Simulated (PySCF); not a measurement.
# isopentyl formate (C₆H₁₂O₂): runs on many settings

Which settings matter for isopentyl formate (C₆H₁₂O₂) (`CC(C)CCOC=O`)?

Computed with PySCF 2.14.0, with density-fitted response routines of our own, on a single molecule, in the gas phase or a continuum. Atoms count from 0, in the outputs and in this text.

### 1 Starting geometry

20 atoms, charge 0, multiplicity 1; geometry from: GFN2-xTB.

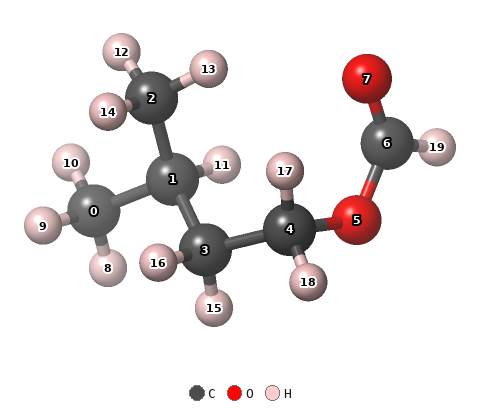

As it starts; carbon dark grey, oxygen red, hydrogen pink, atoms numbered.

### 2 Shielding tensors: HCTH407/6-31G

Job settings and geometry (Å):

```
{"job": {"kind": "nmr", "xc": "HCTH407", "basis": "6-31G", "pop": false, "scf": {"damp": 0.1, "aux": "def2-qzvpp-jkfit"}}, "charge": 0, "multiplicity": 1}
C     -1.879150    -1.372994    -0.271153
C     -0.701874    -0.403395    -0.365422
C     -1.197536     0.989038    -0.749119
C      0.055593    -0.394990     0.968419
C      1.344036     0.424164     0.954575
O      2.295582    -0.135267     0.039627
C      2.547361     0.527000    -1.070040
O      2.093567     1.580685    -1.409148
H     -1.539922    -2.375324    -0.018807
H     -2.578910    -1.043873     0.494245
H     -2.407828    -1.421361    -1.220062
H     -0.023731    -0.761185    -1.148669
H     -1.828135     0.928557    -1.633097
H     -0.368830     1.653062    -0.979073
H     -1.782969     1.421450     0.059906
H      0.308616    -1.422778     1.237262
H     -0.588731     0.012045     1.750316
H      1.152848     1.462840     0.672720
H      1.818214     0.393338     1.939370
H      3.276649    -0.050334    -1.664584
```

Method: GIAO HCTH407/6-31G NMR shielding, non-relativistic, gas phase.

The run is started by

```sh
$ OMP_NUM_THREADS=1 python probes_run.py task.json out
```

One launch serves the whole session: the jobs run in the order shown.

What it wrote:

```text
damping 0.10 in the first 6 cycles
final grid: 154128 points
cycle   1  E = -385.9143758133  dE =  9.263e-01  |g| = 1.064e+00  |ddm| = 4.031e+00
cycle   2  E = -385.2416999408  dE =  6.727e-01  |g| = 2.058e+00  |ddm| = 3.092e+00
cycle   3  E = -384.5024918030  dE =  7.392e-01  |g| = 2.676e+00  |ddm| = 4.036e+00
cycle   4  E = -376.0067506767  dE =  8.496e+00  |g| = 4.603e+00  |ddm| = 1.406e+01
cycle   5  E = -353.1172210894  dE =  2.289e+01  |g| = 7.232e+00  |ddm| = 2.215e+01
cycle   6  E = -287.8262945196  dE =  6.529e+01  |g| = 1.017e+01  |ddm| = 3.851e+01
cycle   7  E = -266.3812227710  dE =  2.145e+01  |g| = 8.678e+00  |ddm| = 4.393e+01
cycle   8  E = -322.8538655517  dE = -5.647e+01  |g| = 7.705e+00  |ddm| = 4.130e+01
cycle   9  E = -371.1871158548  dE = -4.833e+01  |g| = 5.500e+00  |ddm| = 4.316e+01
cycle  10  E = -366.9520578618  dE =  4.235e+00  |g| = 6.151e+00  |ddm| = 3.568e+01
[... 4 cycles left out ...]
cycle  15  E = -386.1630750220  dE = -3.102e-02  |g| = 1.427e-01  |ddm| = 3.455e-01
cycle  16  E = -386.1679070460  dE = -4.832e-03  |g| = 6.330e-02  |ddm| = 1.949e-01
cycle  17  E = -386.1688400425  dE = -9.330e-04  |g| = 2.350e-02  |ddm| = 1.076e-01
cycle  18  E = -386.1689716715  dE = -1.316e-04  |g| = 6.401e-03  |ddm| = 3.088e-02
cycle  19  E = -386.1689805928  dE = -8.921e-06  |g| = 1.737e-03  |ddm| = 7.597e-03
cycle  20  E = -386.1689813618  dE = -7.690e-07  |g| = 4.405e-04  |ddm| = 2.532e-03
cycle  21  E = -386.1689814137  dE = -5.194e-08  |g| = 1.549e-04  |ddm| = 7.757e-04
cycle  22  E = -386.1689814185  dE = -4.811e-09  |g| = 8.755e-05  |ddm| = 2.551e-04
cycle  23  E = -386.1689814201  dE = -1.601e-09  |g| = 3.497e-05  |ddm| = 1.286e-04
cycle  24  E = -386.1689814205  dE = -3.268e-10  |g| = 4.313e-06  |ddm| = 4.753e-05
converged SCF energy = -386.1689814205

GIAO shielding tensors (ppm)
atom      isotropic    diamagn.    paramagn.     s11        s22        s33       span
  0 C      170.896     246.515     -75.619    151.627    165.027    196.034     44.407
  1 C      169.039     239.751     -70.712    161.083    172.176    173.857     12.774
  2 C      175.254     248.119     -72.866    161.290    167.653    196.817     35.527
  3 C      155.089     243.906     -88.817    140.518    152.322    172.426     31.908
  4 C      138.459     246.325    -107.865     94.076    146.114    175.188     81.112
  5 O      118.819     404.915    -286.097    -47.724    171.874    232.306    280.031
  6 C       50.980     249.188    -198.208    -39.474     94.254     98.161    137.634
  7 O      -58.251     398.333    -456.583   -324.977   -174.104    324.329    649.306
  8 H       31.889      30.602       1.287     27.446     29.776     38.444     10.998
  9 H       32.033      30.809       1.225     28.947     29.923     37.230      8.283
 10 H       31.735      30.731       1.004     27.420     29.444     38.342     10.922
 11 H       31.243      31.967      -0.724     26.783     31.385     35.562      8.779
 12 H       32.020      31.527       0.493     27.874     29.738     38.448     10.574
 13 H       30.790      30.947      -0.157     24.898     30.825     36.647     11.750
 14 H       32.487      31.702       0.785     29.516     30.104     37.841      8.325
 15 H       30.780      31.790      -1.010     25.881     30.842     35.617      9.736
 16 H       31.758      31.902      -0.144     28.225     31.000     36.050      7.824
 17 H       27.147      30.659      -3.512     24.610     27.468     29.363      4.753
 18 H       29.142      30.730      -1.587     23.500     28.614     35.313     11.813
 19 H       24.406      26.031      -1.625     20.699     22.956     29.562      8.864
```

Wall time 36 s (1 thread of Intel Xeon at 2.60GHz, shared host).

The references, computed at this level on geometries of the same kind, shield at (ppm): 1H TMS 33.04, 13C TMS 196.6, 17O H2O 314.4. Their shielding less the atom's gives the shift. The references are single molecules in the gas phase, so shifts against H2O, NH3, PH3, H3PO4 or CFCl3 are not on the usual liquid scales and can be off by tens of ppm. Atoms listed in one row are averaged.

| atoms | environment | σ (ppm) | δ (ppm) |
| --- | --- | --- | --- |
| C6 | ester carbonyl carbon | 51.0 | 145.6 |
| C4 | sp3 CH2 bonded to O | 138.5 | 58.1 |
| C3 | sp3 CH2 | 155.1 | 41.5 |
| C1 | sp3 CH | 169.0 | 27.6 |
| C0, C2 | methyl carbon | 173.1 | 23.5 |
| H19 | hydrogen on an ester carbonyl carbon | 24.41 | 8.63 |
| H17, H18 | hydrogen on an sp3 CH2 bonded to O | 28.14 | 4.90 |
| H11 | hydrogen on an sp3 CH | 31.24 | 1.80 |
| H15, H16 | hydrogen on an sp3 CH2 | 31.27 | 1.77 |
| H8, H9, H10, H12, H13, H14 | hydrogen on a methyl carbon | 31.83 | 1.21 |
| O7 | ester carbonyl oxygen | -58.3 | 372.7 |
| O5 | ester alkoxy oxygen | 118.8 | 195.6 |

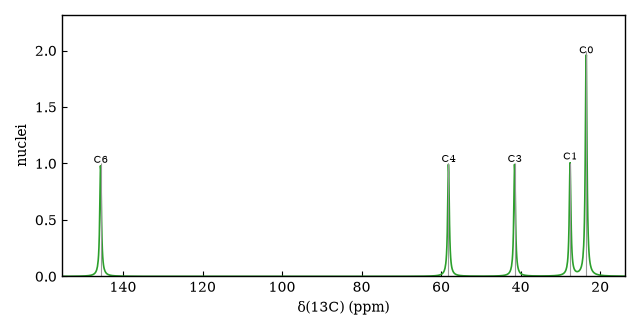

13C lines at the computed shifts, without couplings. Lines are broadened to a width of 0.49 ppm (Lorentzian).

### 3 J couplings: BHandHLYP/6-31G

Settings changed since step 2:

```diff
@@ -1,2 +1,2 @@
-{"job": {"kind": "nmr", "xc": "HCTH407", "basis": "6-31G", "pop": false, "scf": {"damp": 0.1, "aux": "def2-qzvpp-jkfit"}}, "charge": 0, "multiplicity": 1}
+{"job": {"kind": "j", "xc": "BHandHLYP", "basis": "6-31G"}, "charge": 0, "multiplicity": 1}
 C     -1.879150    -1.372994    -0.271153
```

Method: BHandHLYP/6-31G indirect spin-spin coupling, non-relativistic, gas phase.

What it wrote:

```text
coarse grid: 16128 points
cycle   1  E = -385.8270573027  dE =  1.398e+00  |g| = 8.410e-01  |ddm| = 3.894e+00
cycle   2  E = -385.7142123198  dE =  1.128e-01  |g| = 1.188e+00  |ddm| = 1.687e+00
cycle   3  E = -385.9814073744  dE = -2.672e-01  |g| = 1.707e-01  |ddm| = 1.074e+00
cycle   4  E = -385.9867574337  dE = -5.350e-03  |g| = 5.831e-02  |ddm| = 1.746e-01
cycle   5  E = -385.9873864506  dE = -6.290e-04  |g| = 1.097e-02  |ddm| = 4.893e-02
cycle   6  E = -385.9874174851  dE = -3.103e-05  |g| = 2.920e-03  |ddm| = 1.306e-02
cycle   7  E = -385.9874204589  dE = -2.974e-06  |g| = 6.072e-04  |ddm| = 6.096e-03
final grid: 154128 points
cycle   8  E = -385.9465484618  dE = -1.156e-05  |g| = 2.952e-03  |ddm| = 1.409e-02
cycle   9  E = -385.9465493842  dE = -9.224e-07  |g| = 2.423e-03  |ddm| = 5.924e-03
cycle  10  E = -385.9465509201  dE = -1.536e-06  |g| = 2.558e-04  |ddm| = 2.554e-03
cycle  11  E = -385.9465509310  dE = -1.086e-08  |g| = 1.581e-04  |ddm| = 3.198e-04
cycle  12  E = -385.9465509356  dE = -4.599e-09  |g| = 5.106e-05  |ddm| = 1.939e-04
cycle  13  E = -385.9465509362  dE = -5.952e-10  |g| = 1.503e-05  |ddm| = 5.414e-05
converged SCF energy = -385.9465509362

Indirect spin-spin couplings (Hz)
  i      j    bonds     total        FC       PSO       DSO        SD
  0 C    1 C    1     50.853    50.836    -0.205     0.222         -
  0 C    2 C    2     -2.534    -2.414    -0.129     0.009         -
  0 C    3 C    2     -0.977    -0.890    -0.117     0.031         -
  0 C    4 C    3      5.476     5.492     0.032    -0.048         -
  0 C    8 H    1    150.248   148.333     1.124     0.791         -
  0 C    9 H    1    151.659   149.764     1.081     0.814         -
  0 C   10 H    1    151.681   149.788     1.109     0.784         -
  0 C   11 H    2     -6.070    -6.085     0.070    -0.054         -
  0 C   12 H    3      3.828     3.761    -0.003     0.070         -
  0 C   13 H    3     10.610    10.850     0.162    -0.402         -
  0 C   14 H    3      2.139     2.143     0.010    -0.014         -
  0 C   15 H    3      3.179     3.074    -0.020     0.124         -
  0 C   16 H    3      2.265     2.230    -0.007     0.042         -
  0 C   17 H    4     -0.623    -0.529     0.124    -0.219         -
  0 C   18 H    4     -0.174    -0.062     0.150    -0.262         -
  1 C    2 C    1     49.869    49.890    -0.255     0.233         -
  1 C    3 C    1     51.244    51.409    -0.434     0.269         -
  1 C    4 C    2     -3.108    -3.130    -0.033     0.055         -
  1 C    5 O    3     -0.595    -0.642     0.074    -0.027         -
  1 C    8 H    2     -5.461    -5.514     0.108    -0.056         -
  1 C    9 H    2     -6.321    -6.400     0.118    -0.039         -
  1 C   10 H    2     -5.339    -5.394     0.108    -0.054         -
  1 C   11 H    1    163.066   160.938     0.816     1.311         -
  1 C   12 H    2     -5.485    -5.564     0.108    -0.029         -
  1 C   13 H    2     -5.920    -6.000     0.062     0.017         -
  1 C   14 H    2     -5.971    -6.050     0.099    -0.020         -
  1 C   15 H    2     -5.222    -5.338     0.059     0.058         -
  1 C   16 H    2     -6.186    -6.318     0.091     0.041         -
  1 C   17 H    3      2.945     2.799    -0.015     0.161         -
  1 C   18 H    3      7.714     7.916     0.138    -0.341         -
  2 C    3 C    2     -2.295    -2.202    -0.122     0.030         -
  2 C    4 C    3      1.169     1.170    -0.036     0.035         -
  2 C    7 O    6     -1.445    -1.445     0.023    -0.023         -
  2 C    8 H    3      9.660     9.928     0.158    -0.427         -
  2 C    9 H    3      3.038     3.020    -0.016     0.034         -
  2 C   10 H    3      2.491     2.460    -0.004     0.035         -
  2 C   11 H    2     -4.908    -4.976     0.089    -0.021         -
  2 C   12 H    1    150.932   148.949     1.145     0.838         -
  2 C   13 H    1    153.495   151.623     0.974     0.897         -
  2 C   14 H    1    149.329   147.307     1.150     0.872         -
  2 C   15 H    3      7.737     7.966     0.172    -0.402         -
  2 C   16 H    3      3.407     3.314     0.006     0.087         -
  2 C   17 H    4      0.160    -0.079    -0.122     0.362         -
  3 C    4 C    1     52.686    52.999    -0.574     0.261         -
  3 C    5 O    2     -2.644    -2.635     0.019    -0.028         -
  3 C    6 C    3      0.439     0.482    -0.013    -0.030         -
  3 C    7 O    4     -0.168    -0.224     0.043     0.013         -
  3 C    8 H    3      2.713     2.635    -0.038     0.117         -
  3 C    9 H    3      2.825     2.754    -0.031     0.102         -
  3 C   10 H    3     10.745    10.973     0.150    -0.378         -
  3 C   11 H    2     -5.500    -5.635     0.059     0.076         -
  3 C   12 H    3      9.371     9.602     0.142    -0.374         -
  3 C   13 H    3      1.272     1.251    -0.041     0.062         -
  3 C   14 H    3      3.708     3.629    -0.058     0.137         -
  3 C   15 H    1    160.390   158.418     0.857     1.115         -
  3 C   16 H    1    157.879   155.868     0.901     1.110         -
  3 C   17 H    2     -4.930    -4.951    -0.006     0.027         -
  3 C   18 H    2     -4.324    -4.304     0.014    -0.035         -
  3 C   19 H    4     -0.651    -0.465     0.102    -0.289         -
  4 C    5 O    1     12.052    13.117    -0.898    -0.167         -
  4 C    6 C    2     -3.535    -3.218    -0.304    -0.013         -
  4 C    7 O    3     -1.285    -1.810     0.534    -0.009         -
  4 C    8 H    4     -0.252    -0.194     0.093    -0.151         -
  4 C    9 H    4     -0.340    -0.268     0.096    -0.169         -
  4 C   10 H    4      1.607     1.741     0.129    -0.263         -
  4 C   11 H    3      2.872     2.741    -0.021     0.152         -
  4 C   12 H    4      0.174     0.319     0.100    -0.245         -
  4 C   13 H    4      0.419     0.238    -0.161     0.342         -
  4 C   14 H    4     -0.153    -0.181    -0.013     0.042         -
  4 C   15 H    2     -8.605    -8.612    -0.036     0.043         -
  4 C   16 H    2      0.375     0.185     0.129     0.061         -
  4 C   17 H    1    174.804   173.436     0.138     1.229         -
  4 C   18 H    1    176.220   174.875     0.235     1.110         -
  4 C   19 H    3      5.727     6.206     0.098    -0.577         -
  5 O    6 C    1     27.087    20.266     7.008    -0.187         -
  5 O   15 H    3     -1.248    -1.019    -0.127    -0.102         -
  5 O   16 H    3     -7.871    -8.046    -0.022     0.196         -
  5 O   17 H    2     -1.123    -0.677    -0.441    -0.004         -
  5 O   18 H    2     -9.569    -9.089    -0.465    -0.015         -
  5 O   19 H    2    -39.287   -40.192     0.846     0.059         -
  6 C    7 O    1     17.125     3.370    13.897    -0.141         -
  6 C   11 H    5      0.330     0.039    -0.161     0.452         -
  6 C   14 H    6     -0.158     0.002     0.040    -0.200         -
  6 C   15 H    4     -0.551    -0.366     0.042    -0.226         -
  6 C   16 H    4     -0.327    -0.067     0.076    -0.336         -
  6 C   17 H    3      5.035     5.436    -0.592     0.191         -
  6 C   18 H    3      4.586     5.020     0.001    -0.434         -
  6 C   19 H    1    232.376   231.282    -0.240     1.334         -
  7 O   11 H    6     -0.229    -0.078    -0.033    -0.118         -
  7 O   17 H    4      0.834     0.621     0.483    -0.270         -
  7 O   19 H    2     -5.607    -7.839     1.896     0.336         -
  8 H    9 H    2    -21.488   -20.136     0.915    -2.268         -
  8 H   10 H    2    -21.904   -20.509     0.937    -2.331         -
  8 H   11 H    3      3.972     4.077    -0.053    -0.052         -
  8 H   12 H    4     -0.583     0.324     0.561    -1.467         -
  8 H   13 H    4      2.330     3.284     0.711    -1.665         -
  8 H   14 H    4     -1.342    -0.420     0.586    -1.508         -
  8 H   15 H    4      0.705    -0.266    -0.832     1.803         -
  8 H   16 H    4     -0.623    -0.307     0.129    -0.445         -
  8 H   17 H    5     -0.520     0.047     0.486    -1.054         -
  8 H   18 H    5     -0.379    -0.002     0.363    -0.739         -
  8 H   19 H    7     -0.220     0.020     0.150    -0.390         -
  9 H   10 H    2    -21.890   -20.528     0.918    -2.280         -
  9 H   11 H    3     13.281    14.881     0.942    -2.543         -
  9 H   12 H    4     -0.555    -0.299     0.022    -0.278         -
  9 H   13 H    4     -1.127    -0.225     0.572    -1.475         -
  9 H   14 H    4      0.331    -0.272    -0.594     1.198         -
  9 H   15 H    4     -0.466    -0.294     0.010    -0.182         -
  9 H   16 H    4      0.471    -0.278    -0.678     1.427         -
  9 H   17 H    5     -0.283     0.022     0.289    -0.594         -
  9 H   18 H    5     -0.374     0.008     0.375    -0.756         -
  9 H   19 H    7     -0.489     0.041     0.367    -0.896         -
 10 H   11 H    3      4.373     4.482    -0.066    -0.043         -
 10 H   12 H    4      0.535    -0.271    -0.726     1.532         -
 10 H   13 H    4     -0.830    -0.048     0.481    -1.263         -
 10 H   14 H    4     -0.779    -0.315     0.192    -0.656         -
 10 H   15 H    4     -0.694     0.129     0.527    -1.350         -
 10 H   16 H    4     -1.227    -0.352     0.574    -1.449         -
 10 H   17 H    5     -0.634    -0.139     0.445    -0.941         -
 10 H   18 H    5     -0.225     0.456     0.560    -1.241         -
 10 H   19 H    7     -0.308    -0.014     0.198    -0.493         -
 11 H   12 H    3      2.797     2.984    -0.006    -0.180         -
 11 H   13 H    3      5.559     5.417    -0.273     0.415         -
 11 H   14 H    3     12.657    14.220     0.918    -2.481         -
 11 H   15 H    3      3.232     3.204    -0.078     0.106         -
 11 H   16 H    3     11.746    13.237     0.942    -2.433         -
 11 H   17 H    4     -0.457    -0.365    -0.022    -0.071         -
 11 H   18 H    4     -1.720    -0.811     0.572    -1.481         -
 11 H   19 H    6      0.237     0.018    -0.244     0.464         -
 12 H   13 H    2    -23.051   -21.883     0.800    -1.968         -
 12 H   14 H    2    -22.005   -20.724     0.873    -2.154         -
 12 H   15 H    4      0.849     1.782     0.734    -1.667         -
 12 H   16 H    4     -1.070    -0.265     0.529    -1.333         -
 12 H   17 H    5     -0.500    -0.094     0.277    -0.682         -
 12 H   18 H    5     -0.910    -0.066     0.598    -1.441         -
 12 H   19 H    7     -0.492    -0.010     0.251    -0.733         -
 13 H   14 H    2    -21.251   -20.059     0.797    -1.989         -
 13 H   15 H    4     -1.564    -0.662     0.597    -1.499         -
 13 H   16 H    4     -0.643    -0.328     0.110    -0.425         -
 13 H   17 H    5      1.636    -0.307    -1.371     3.314         -
 13 H   18 H    5     -0.487     0.018     0.311    -0.816         -
 13 H   19 H    7     -0.691    -0.098     0.170    -0.763         -
 14 H   15 H    4     -1.000    -0.207     0.566    -1.359         -
 14 H   16 H    4      0.556    -0.364    -0.797     1.717         -
 14 H   17 H    5      0.625     0.070    -0.448     1.003         -
 14 H   18 H    5     -0.292     0.097     0.282    -0.670         -
 14 H   19 H    7     -0.768    -0.017     0.425    -1.176         -
 15 H   16 H    2    -22.273   -21.433     0.777    -1.618         -
 15 H   17 H    3     13.206    14.760     0.864    -2.419         -
 15 H   18 H    3      5.057     5.072    -0.019     0.005         -
 15 H   19 H    5     -0.237     0.356     0.245    -0.838         -
 16 H   17 H    3      2.426     2.422    -0.077     0.080         -
 16 H   18 H    3      2.963     2.937    -0.068     0.094         -
 17 H   18 H    2    -20.282   -19.378     0.692    -1.596         -
 17 H   19 H    4     -3.094    -1.561     0.539    -2.073         -
 18 H   19 H    4     -2.204    -0.907     0.583    -1.880         -
```

Run time: 19 s. Hardware: 1 thread of Intel Xeon at 2.60GHz, shared host; peak memory 0.63 GiB.

This basis has no tight s functions, so the Fermi-contact terms are rough.

Beyond four bonds or across contacts, the largest of 1 Hz or more: H13–H17 1.6 Hz, C2–O7 -1.4 Hz.

Couplings of 1 Hz or more over one to four bonds, nine at most for each number, with means over like pairs (isotopes 13C, 1H, 17O):

| pair | bonds | J (Hz) | Fermi contact (Hz) | dihedral (°) |
| --- | --- | --- | --- | --- |
| C6–H19 | 1 | 232.4 | 231.3 | – |
| C4–H17 | 1 | 175.5 | 174.2 | – |
| C1–H11 | 1 | 163.1 | 160.9 | – |
| C3–H15 | 1 | 159.1 | 157.1 | – |
| C0–H8 | 1 | 151.2 | 149.3 | – |
| C3–C4 | 1 | 52.7 | 53.0 | – |
| C1–C3 | 1 | 51.2 | 51.4 | – |
| C0–C1 | 1 | 50.4 | 50.4 | – |
| O5–C6 | 1 | 27.1 | 20.3 | – |
| O5–H19 | 2 | -39.3 | -40.2 | – |
| H15–H16 | 2 | -22.3 | -21.4 | – |
| H8–H9 | 2 | -21.9 | -20.6 | – |
| H17–H18 | 2 | -20.3 | -19.4 | – |
| C1–H8 | 2 | -5.7 | -5.8 | – |
| C1–H15 | 2 | -5.7 | -5.8 | – |
| O7–H19 | 2 | -5.6 | -7.8 | – |
| C3–H11 | 2 | -5.5 | -5.6 | – |
| C0–H11 | 2 | -5.5 | -5.5 | – |
| H15–H17 | 3 | 8.1 | 8.8 | – |
| H11–H15 | 3 | 7.5 | 8.2 | – |
| H8–H11 | 3 | 7.1 | 7.7 | – |
| C4–H19 | 3 | 5.7 | 6.2 | -179 |
| C1–H17 | 3 | 5.3 | 5.4 | – |
| C0–H12 | 3 | 5.3 | 5.4 | – |
| C3–H8 | 3 | 5.1 | 5.1 | – |
| C6–H17 | 3 | 4.8 | 5.2 | – |
| O5–H15 | 3 | -4.6 | -4.5 | – |
| H17–H19 | 4 | -2.6 | -1.2 | – |
| H11–H17 | 4 | -1.1 | -0.6 | – |

Means hide unlike values in this fixed geometry: H15–H17 from 3.0 to 13.2 Hz; H11–H15 from 3.2 to 11.7 Hz; H8–H11 from 2.8 to 13.3 Hz. They hold only if the pairs exchange fast.

The spin-dipole term was not solved, so all couplings lack that part.

The response was solved for the nuclei of C, H alone, so couplings that need other nuclei can be missing.

Quadrupole couplings from the field gradients of the same density:

| atom | isotope | eQq/h (MHz) | η |
| --- | --- | --- | --- |
| O7 | 17O | 10.3 | 0.09 |
| O5 | 17O | -9.745 | 0.36 |

Joined with the shifts from before (HCTH407/6-31G, unscaled), the couplings predict the line list below for 500 MHz.

1H NMR δ 8.63 (t, J = 2.6 Hz, 1H), 4.90 (m, 2H), 1.80 (m, 1H), 1.77 (m, 2H), 1.21 (m, 6H).

(Continued in part 2 of 2.)
